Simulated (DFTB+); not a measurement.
**Geometry relaxation, with input and output: C$_{2}$H$_{6}$OSSi**

System: C$_{2}$H$_{6}$OSSi.
Method: GFN2-xTB, R-SCC, dispersion built in (DFTB+ 25.1).

The geometry comes from this level: GFN2-xTB.

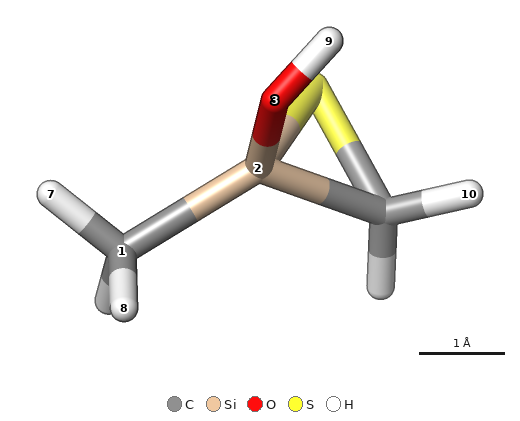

Fig. 1: The starting structure (stick view, seen at a tilt; atoms are numbered from 1 in the order of the input).

### Summary

```json
{"quantity": "outcome", "value": "converged"}
{"quantity": "Mermin free energy", "value": "−16.399776 hartree"}
{"quantity": "basis functions", "value": "36"}
{"quantity": "largest force", "value": "0.014 eV/Å"}
{"quantity": "HOMO", "value": "−9.66 eV"}
{"quantity": "LUMO", "value": "−5.54 eV"}
{"quantity": "dipole moment", "value": "3.46 D"}
{"quantity": "hardware", "value": "1 thread of Intel Xeon (Sapphire Rapids), 16 GiB of memory available, shared host"}
{"quantity": "peak memory", "value": "0.072 GiB"}
```

### Remarks

Settings chosen away from the usual ones: optimiser.

### Input file (dftb_in.hsd)
```
Geometry = GenFormat {
  <<< "geo.gen"
}

Driver = GeometryOptimisation {
  Optimiser = FIRE {}
  MaxSteps = 100
  Convergence = {
    GradElem = 0.001
  }
  AppendGeometries = Yes
}

Hamiltonian = xTB {
  Method = "GFN2-xTB"
  Charge = 0
}

Analysis = {
  PrintForces = Yes
}

Options = {
  WriteResultsTag = Yes
}

ParserOptions = {
  ParserVersion = 14
}
```

### File geo.gen
```
11 C
C Si O S H
   1  1     -1.459810     -0.909920      0.198610
   2  2      0.142200      0.066210      0.317600
   3  3      0.997020     -0.504900      1.571210
   4  1      1.012750      0.826140     -1.151440
   5  4      0.252240      2.168660     -0.084340
   6  5     -2.051700     -0.589340     -0.651520
   7  5     -2.052120     -0.773450      1.096770
   8  5     -1.250250     -1.968600      0.094670
   9  5      1.747530     -0.035830      1.930400
  10  5      2.090220      0.908080     -1.185080
  11  5      0.571910      0.812940     -2.136880
```

Launched with:
```bash
dftb+ > output.log
```

### The program's output
```
|  DFTB+ development version (commit: a23bfb2)

Reading input file 'dftb_in.hsd'
Parser version: 14

--------------------------------------------------------------------------------

Processed input in HSD format written to 'dftb_pin.hsd'

Starting initialization...
--------------------------------------------------------------------------------
OpenMP threads:              1
Chosen random seed:          645191205
Current stacksize:           unlimited
Mode:                        Geometry optimisation relaxation
Self consistent charges:     Yes
SCC-tolerance:                 0.100000E-04
Max. scc iterations:                    100
Shell resolved Hubbard:      Yes
Spin polarisation:           No
Nr. of up electrons:            15.000000
Nr. of down electrons:          15.000000
Periodic boundaries:         No
Electronic solver:           Relatively robust
Mixer:                       Broyden mixer
Mixing parameter:                  0.200000
Nr. of chrg. vec. in memory:            100
Max. SCC-cycles:                        100
Max. nr. of geometry steps:             100
tblite library version:      0.3.0
-> parametrization:          GFN2-xTB
-> repulsion:                Yes
-> dispersion:               Yes
-> halogen bonding:          No
-> electrostatics:           Yes
   -> isotropic:             Yes
   -> anisotropic:           Yes
   -> third-order:           Yes
Electronic temperature:              0.950045E-03 H      0.258520E-01 eV
Initial charges:             Set automatically (system chrg:   0.000E+00)
Included shells:             C:  s, p
                            Si:  s, p, d
                             O:  s, p
                             S:  s, p, d
                             H:  s
Extra options:
                             Mulliken analysis
                             Force calculation
Force type                   original

--------------------------------------------------------------------------------

***  Geometry step: 0

 iSCC Total electronic   Diff electronic      SCC error
    1   -0.16206059E+02    0.00000000E+00    0.15134054E+01
    2   -0.16510090E+02   -0.16206059E+02    0.83515695E+00
    3   -0.16550905E+02   -0.30403032E+00    0.37838391E+00
    4   -0.16554706E+02   -0.40815228E-01    0.20297039E+00
    5   -0.16545435E+02   -0.38010098E-02    0.21537080E+00
    6   -0.16554251E+02    0.92704055E-02    0.93563617E-01
    7   -0.16554544E+02   -0.88154225E-02    0.46072635E-01
    8   -0.16555099E+02   -0.29277926E-03    0.19993167E-01
    9   -0.16555088E+02   -0.55573301E-03    0.10401393E-01
   10   -0.16555159E+02    0.11498516E-04    0.78784433E-02
   11   -0.16555170E+02   -0.71526923E-04    0.28983024E-02
   12   -0.16555174E+02   -0.10823160E-04    0.16772814E-02
   13   -0.16555160E+02   -0.41590706E-05    0.44294120E-03
   14   -0.16555158E+02    0.14120796E-04    0.28102901E-03
   15   -0.16555156E+02    0.23895294E-05    0.84377825E-04
   16   -0.16555156E+02    0.16582362E-05    0.36788076E-04
   17   -0.16555156E+02    0.50361873E-07    0.16097904E-04
   18   -0.16555156E+02   -0.11104949E-06    0.25235496E-05

Total Energy:                      -16.3997756374 H         -446.2606 eV
Extrapolated to 0K:                -16.3997756374 H         -446.2606 eV
Total Mermin free energy:          -16.3997756374 H         -446.2606 eV
Force related energy:              -16.3997756374 H         -446.2606 eV

total energy  -1.6399776E+01 H       energy change -1.6399776E+01 H
gradient norm  4.2833398E-04 H/a0    max. gradient  2.3319506E-04 H/a0
step length    0.0000000E+00 a0      max. step      0.0000000E+00 a0

Geometry converged

--------------------------------------------------------------------------------
--------------------------------------------------------------------------------
SCC                                    +       0.03 ( 81.1%)       0.05 ( 87.3%)
--------------------------------------------------------------------------------
Missing                                +       0.01 ( 18.9%)       0.01 ( 12.7%)
Total                                  =       0.04 (100.0%)       0.05 (100.0%)
--------------------------------------------------------------------------------
```

### File detailed.out
```
Fermi distribution function

Geometry optimization step: 0

********************************************************************************
 iSCC Total electronic   Diff electronic      SCC error
   18   -0.16555156E+02   -0.11104949E-06    0.25235496E-05
********************************************************************************

 Total charge:     0.00000000

 Atomic gross charges (e)
 Atom           Charge
    1      -0.18689574
    2       0.56450856
    3      -0.44605097
    4      -0.11196011
    5      -0.36540778
    6       0.04944498
    7       0.05157882
    8       0.04560714
    9       0.32411490
   10       0.03634621
   11       0.03871399

Nr. of electrons (up):     30.00000000
Atom populations (up)
 Atom       Population
    1       4.18689574
    2       3.43549144
    3       6.44605097
    4       4.11196011
    5       6.36540778
    6       0.95055502
    7       0.94842118
    8       0.95439286
    9       0.67588510
   10       0.96365379
   11       0.96128601

l-shell populations (up)
 Atom Sh.   l       Population
    1   1   0       1.03640496
    1   2   1       3.15049078
    2   1   0       1.32606372
    2   2   1       1.73454346
    2   3   2       0.37488426
    3   1   0       1.67849374
    3   2   1       4.76755723
    4   1   0       1.07216828
    4   2   1       3.03979183
    5   1   0       1.96300627
    5   2   1       4.38184935
    5   3   2       0.02055216
    6   1   0       0.95055502
    7   1   0       0.94842118
    8   1   0       0.95439286
    9   1   0       0.67588510
   10   1   0       0.96365379
   11   1   0       0.96128601

Orbital populations (up)
 Atom Sh.   l   m       Population  Label
    1   1   0   0       1.03640496  s
    1   2   1  -1       1.04773364  p_y
    1   2   1   0       1.04965307  p_z
    1   2   1   1       1.05310407  p_x
    2   1   0   0       1.32606372  s
    2   2   1  -1       0.51912799  p_y
    2   2   1   0       0.57384749  p_z
    2   2   1   1       0.64156798  p_x
    2   3   2  -2       0.13220319  d_xy
    2   3   2  -1       0.05350523  d_yz
    2   3   2   0       0.07468185  d_z2
    2   3   2   1       0.02222523  d_xz
    2   3   2   2       0.09226876  d_x2-y2
    3   1   0   0       1.67849374  s
    3   2   1  -1       1.67676935  p_y
    3   2   1   0       1.59573716  p_z
    3   2   1   1       1.49505071  p_x
    4   1   0   0       1.07216828  s
    4   2   1  -1       1.09353930  p_y
    4   2   1   0       0.95593375  p_z
    4   2   1   1       0.99031879  p_x
    5   1   0   0       1.96300627  s
    5   2   1  -1       1.20014447  p_y
    5   2   1   0       1.48211852  p_z
    5   2   1   1       1.69958637  p_x
    5   3   2  -2       0.00661446  d_xy
    5   3   2  -1       0.00374686  d_yz
    5   3   2   0       0.00299127  d_z2
    5   3   2   1       0.00627120  d_xz
    5   3   2   2       0.00092837  d_x2-y2
    6   1   0   0       0.95055502  s
    7   1   0   0       0.94842118  s
    8   1   0   0       0.95439286  s
    9   1   0   0       0.67588510  s
   10   1   0   0       0.96365379  s
   11   1   0   0       0.96128601  s

Fermi level:                        -0.2792980117 H           -7.6001 eV
Band energy:                       -15.8982093739 H         -432.6123 eV
TS:                                  0.0000000000 H            0.0000 eV
Band free energy (E-TS):           -15.8982093739 H         -432.6123 eV
Extrapolated E(0K):                -15.8982093739 H         -432.6123 eV
Input / Output electrons (q):     30.0000000000     30.0000000000

Energy H0:                         -16.6106422753 H         -451.9986 eV
Energy SCC:                          0.0554858671 H            1.5098 eV
Total Electronic energy:           -16.5551564083 H         -450.4887 eV
Repulsive energy:                    0.1623319335 H            4.4173 eV
Total energy:                      -16.3997756374 H         -446.2606 eV
Extrapolated to 0:                 -16.3997756374 H         -446.2606 eV
Total Mermin free energy:          -16.3997756374 H         -446.2606 eV
Force related energy:              -16.3997756374 H         -446.2606 eV

Non-constrained calculation

SCC converged

Full geometry written in geo_end.{xyz|gen}

Total Forces
    1      0.000113003788      0.000112830796     -0.000154130125
    2     -0.000082133152      0.000016468242      0.000036641674
    3     -0.000028721135     -0.000068325979     -0.000040107347
    4     -0.000014383207      0.000040366289      0.000039808471
    5      0.000031246758     -0.000101209738     -0.000049856777
    6      0.000005889300      0.000037369101     -0.000074865051
    7     -0.000134699360      0.000002169893      0.000233195061
    8      0.000052642643     -0.000102742392     -0.000012135175
    9      0.000063533289      0.000063289715      0.000017297818
   10      0.000000546665      0.000006021067      0.000009587372
   11     -0.000006925589     -0.000006236993     -0.000005435923

Maximal derivative component:        0.233195E-03 au

Dipole moment:    0.22304420   -1.33579261    0.13842282 au
Dipole moment:    0.56692185   -3.39524642    0.35183574 Debye

Geometry converged
```

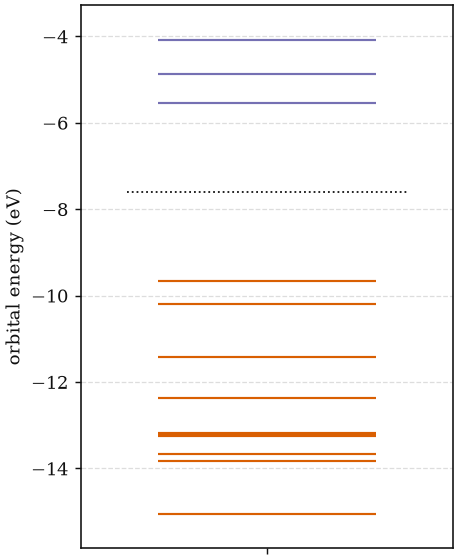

Fig. 2: Orbital energies near the frontier; the dotted line parts filled from empty levels, and levels within 0.02 eV of each other stand side by side. Highest filled −9.66 eV, lowest empty −5.54 eV, 4.12 eV apart.

The DFTB+ run behind this (11 atoms in its input) took 0.1 s of wall time on one thread of Intel Xeon Platinum 8488C (Sapphire Rapids). The machine was shared, so the time is rough.
